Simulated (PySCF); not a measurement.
## SiN4H8: geometry relaxation

The run: geometry relaxation of SiN4H8. Method and program: PBE0-D3(BJ)/def2-SVP geometry optimisation, gas phase (PySCF 2.14.0).

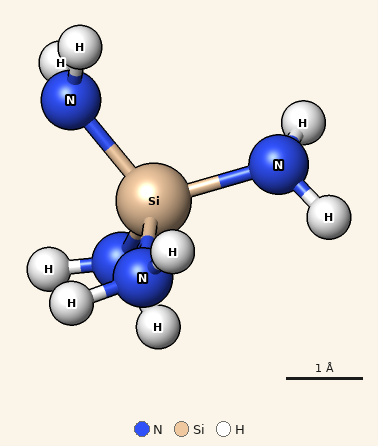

The input geometry (ball-and-stick view, seen at a tilt).

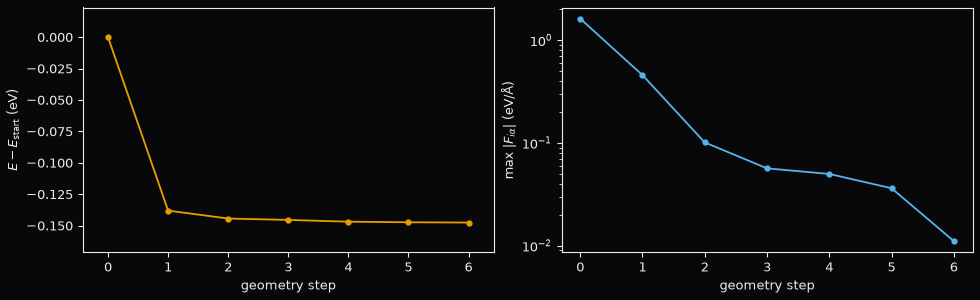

Progress of the relaxation, step by step (steps are counted from 0).

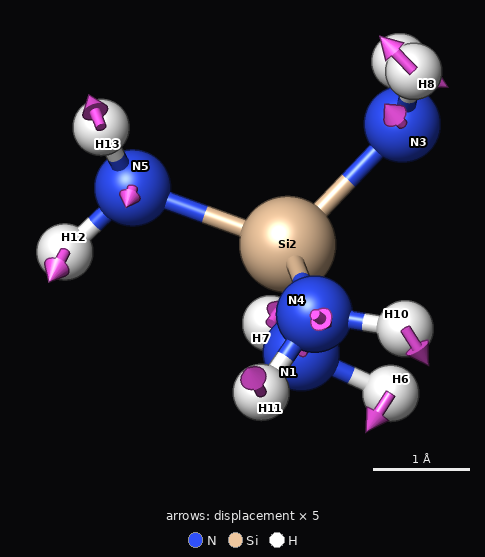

The starting structure with the displacements as pink arrows, magnified 5 times (ball-and-stick view, seen at an oblique angle). The two geometries are laid on each other by the best rigid fit. After 6 geometry steps the energy has fallen by 0.148 eV. The largest force component goes from 1.6 to 0.011 eV/Å. The largest moves after the best rigid fit, 0.12 Å, are those of H9 and H11. Largest moves by element: H 0.12 Å, N 0.09 Å, Si 0.01 Å. Among the contacts that change: Si2–N4 1.770 → 1.732 Å, N4–H10 0.983 → 1.014 Å, N3–H8 1.040 → 1.014 Å, N5–H12 0.990 → 1.014 Å. Among the angles that change: Si2–N4–H11 113.4° → 119.1°, H6–N1–H7 106.1° → 110.7°, Si2–N4–H10 114.9° → 118.6°. (Atoms are counted from 1 in the order of the input.)

These pictures come from the run below.

### Input file
```
{"job": {"xc": "PBE0", "basis": "def2-SVP", "d3": "d3bj", "grid": 2, "kind": "geom", "shake": 0.01}, "charge": 0, "multiplicity": 1}
N     -1.264036     0.052315    -1.160278
Si    -0.006764    -0.005461    -0.001594
N      0.182642     1.473512     0.879801
N      1.590900    -0.222820    -0.732030
N     -0.482948    -1.337329     0.996144
H     -1.251964     0.845412    -1.823759
H     -2.212954    -0.004109    -0.806983
H      1.076202     1.578208     1.401464
H     -0.568395     1.763645     1.493153
H      1.978100     0.589391    -1.128146
H      1.637489    -0.999028    -1.361778
H     -0.812886    -2.151536     0.540355
H      0.144822    -1.599573     1.711055
```

The first line tells a small driver script what to run in PySCF; the rest is the geometry in Å.

Launched with:
```bash
OMP_NUM_THREADS=1 python <driver script> task.json out
```

### What the program printed
```
step   0  E = -512.80581096  max force = 0.031629
step   1  E = -512.81088279  max force = 0.008912
step   2  E = -512.81111442  max force = 0.001973
step   3  E = -512.81115503  max force = 0.001102
step   4  E = -512.81120652  max force = 0.000971
step   5  E = -512.81122389  max force = 0.000707
step   6  E = -512.81123210  max force = 0.000216
optimisation converged
```

### Trajectory as extended XYZ (Å, eV, eV/Å), 7 frames, from step=0 to step=6
```
13
Properties=species:S:1:pos:R:3:forces:R:3 step=0 energy=-13954.15688
N    -1.2640    0.0523   -1.1603   -0.6323   0.8484  -1.0469
Si   -0.0068   -0.0055   -0.0016    1.0734  -0.1161   0.0973
N     0.1826    1.4735    0.8798    1.1352   0.1383   0.6137
N     1.5909   -0.2228   -0.7320   -1.6264  -0.6555   1.5454
N    -0.4829   -1.3373    0.9961   -0.3368   1.2144  -0.4062
H    -1.2520    0.8454   -1.8238    0.1713  -0.6467   0.4211
H    -2.2130   -0.0041   -0.8070   -0.0866  -0.1648   0.1244
H     1.0762    1.5782    1.4015   -0.8195  -0.0992  -0.5435
H    -0.5684    1.7636    1.4931   -0.1886   0.0299   0.0011
H     1.9781    0.5894   -1.1281    0.7327   1.2538  -0.7766
H     1.6375   -0.9990   -1.3618    0.2071  -0.4687  -0.5068
H    -0.8129   -2.1515    0.5404   -0.4796  -1.0110  -0.6183
H     0.1448   -1.5996    1.7111    0.8502  -0.3229   1.0953
13
Properties=species:S:1:pos:R:3:forces:R:3 step=1 energy=-13954.29489
N    -1.3771    0.1904   -1.0153   -0.0394  -0.0602   0.1550
Si    0.0086   -0.0060    0.0033    0.0108   0.0420   0.1289
N     0.3272    1.3565    1.0273   -0.4583  -0.0249  -0.1031
N     1.4912   -0.1255   -0.8764    0.1012  -0.1268  -0.2516
N    -0.3886   -1.4405    0.8881    0.0711  -0.0640   0.0394
H    -1.3569    0.9542   -1.6745   -0.0155   0.1706  -0.2139
H    -2.2928    0.1369   -0.5808    0.0013  -0.0320   0.0007
H     1.1958    1.3688    1.5371    0.3170   0.0097   0.1594
H    -0.4286    1.6853    1.6197    0.0329   0.0306  -0.0105
H     1.8615    0.7162   -1.3068   -0.0138   0.0143   0.0520
H     1.5862   -0.9034   -1.5225    0.0366   0.0084   0.0444
H    -0.7027   -2.2568    0.3735   -0.0267   0.0257  -0.0180
H     0.2417   -1.7251    1.6303   -0.0172   0.0066   0.0172
13
Properties=species:S:1:pos:R:3:forces:R:3 step=2 energy=-13954.30119
N    -1.3780    0.1973   -1.0119    0.0060   0.1014  -0.0041
Si    0.0111   -0.0052    0.0051    0.0441   0.0143   0.0117
N     0.3189    1.3573    1.0335    0.0099  -0.0495   0.0343
N     1.4939   -0.1327   -0.8869   -0.0501  -0.0215  -0.0557
N    -0.3833   -1.4420    0.8899    0.0477  -0.0196  -0.0017
H    -1.3636    0.9588   -1.6839   -0.0067  -0.0622   0.0146
H    -2.2935    0.1367   -0.5778    0.0030  -0.0160  -0.0065
H     1.1967    1.3765    1.5446   -0.0464   0.0082  -0.0364
H    -0.4360    1.6899    1.6241    0.0150   0.0123  -0.0136
H     1.8657    0.7105   -1.3123   -0.0006   0.0092   0.0247
H     1.5943   -0.9126   -1.5286    0.0111   0.0026   0.0356
H    -0.7045   -2.2543    0.3736   -0.0140   0.0138  -0.0057
H     0.2437   -1.7292    1.6339   -0.0191   0.0070   0.0028
13
Properties=species:S:1:pos:R:3:forces:R:3 step=3 energy=-13954.30229
N    -1.3782    0.2006   -1.0089    0.0044   0.0567   0.0198
Si    0.0124   -0.0048    0.0060    0.0094  -0.0022  -0.0110
N     0.3187    1.3565    1.0346    0.0314  -0.0355   0.0265
N     1.4925   -0.1336   -0.8890   -0.0443   0.0167  -0.0187
N    -0.3810   -1.4429    0.8890    0.0276  -0.0078  -0.0143
H    -1.3668    0.9554   -1.6873    0.0007  -0.0397   0.0055
H    -2.2939    0.1357   -0.5761    0.0029  -0.0113  -0.0079
H     1.1976    1.3797    1.5425   -0.0272   0.0089  -0.0220
H    -0.4346    1.6940    1.6237    0.0007   0.0105  -0.0116
H     1.8659    0.7106   -1.3107    0.0061  -0.0021   0.0108
H     1.5977   -0.9154   -1.5268    0.0106  -0.0045   0.0185
H    -0.7073   -2.2522    0.3713   -0.0086   0.0071   0.0017
H     0.2424   -1.7326    1.6347   -0.0137   0.0031   0.0024
13
Properties=species:S:1:pos:R:3:forces:R:3 step=4 energy=-13954.30370
N    -1.3803    0.2055   -1.0002   -0.0024  -0.0096   0.0429
Si    0.0139   -0.0040    0.0077   -0.0337  -0.0195  -0.0275
N     0.3223    1.3544    1.0363    0.0371  -0.0071   0.0187
N     1.4888   -0.1320   -0.8923   -0.0182   0.0500   0.0160
N    -0.3782   -1.4451    0.8853   -0.0002   0.0080  -0.0243
H    -1.3752    0.9437   -1.6947    0.0089   0.0009  -0.0116
H    -2.2967    0.1303   -0.5714    0.0012  -0.0019  -0.0078
H     1.2040    1.3871    1.5368    0.0005   0.0049   0.0000
H    -0.4280    1.7057    1.6201   -0.0125   0.0072  -0.0077
H     1.8681    0.7130   -1.3064    0.0123  -0.0152  -0.0083
H     1.6080   -0.9188   -1.5198    0.0093  -0.0117  -0.0055
H    -0.7172   -2.2480    0.3662   -0.0004  -0.0032   0.0104
H     0.2360   -1.7407    1.6355   -0.0017  -0.0028   0.0046
13
Properties=species:S:1:pos:R:3:forces:R:3 step=5 energy=-13954.30417
N    -1.3829    0.2072   -0.9946   -0.0041  -0.0183   0.0302
Si    0.0138   -0.0036    0.0082   -0.0262  -0.0138  -0.0194
N     0.3260    1.3529    1.0374    0.0190   0.0005   0.0105
N     1.4866   -0.1293   -0.8943   -0.0086   0.0363   0.0145
N    -0.3776   -1.4462    0.8829   -0.0036   0.0080  -0.0179
H    -1.3799    0.9356   -1.6989    0.0084   0.0083  -0.0106
H    -2.2999    0.1269   -0.5688   -0.0005   0.0023  -0.0048
H     1.2090    1.3901    1.5344    0.0078   0.0007   0.0065
H    -0.4232    1.7137    1.6167   -0.0099   0.0042  -0.0060
H     1.8709    0.7144   -1.3058    0.0089  -0.0119  -0.0098
H     1.6152   -0.9198   -1.5150    0.0051  -0.0088  -0.0062
H    -0.7240   -2.2465    0.3650    0.0017  -0.0056   0.0088
H     0.2315   -1.7446    1.6359    0.0020  -0.0018   0.0042
13
Properties=species:S:1:pos:R:3:forces:R:3 step=6 energy=-13954.30439
N    -1.3854    0.2082   -0.9907   -0.0044  -0.0097   0.0086
Si    0.0130   -0.0033    0.0081   -0.0056  -0.0025  -0.0030
N     0.3290    1.3516    1.0383    0.0029   0.0014   0.0031
N     1.4844   -0.1270   -0.8963   -0.0019   0.0111   0.0014
N    -0.3769   -1.4466    0.8816   -0.0009   0.0007  -0.0077
H    -1.3821    0.9301   -1.7018    0.0046   0.0045  -0.0036
H    -2.3032    0.1262   -0.5674   -0.0011   0.0045  -0.0013
H     1.2124    1.3905    1.5346    0.0029  -0.0023   0.0055
H    -0.4202    1.7199    1.6130   -0.0030   0.0017  -0.0037
H     1.8729    0.7145   -1.3080    0.0024  -0.0041  -0.0051
H     1.6197   -0.9211   -1.5113    0.0003  -0.0036  -0.0003
H    -0.7276   -2.2467    0.3665    0.0022  -0.0034   0.0043
H     0.2295   -1.7454    1.6366    0.0016   0.0018   0.0018
```

### Key numbers

| quantity | value |
| --- | --- |
| outcome | converged |
| total energy | −512.811232 hartree |
| dipole moment | 0.01 D |
| point group | S4 |
| hardware | 1 CPU thread, shared host |
| wall time | 49 s |
| peak memory | 0.62 GiB |

Hardware: one thread of Arm Neoverse V1. The machine was shared with other jobs.
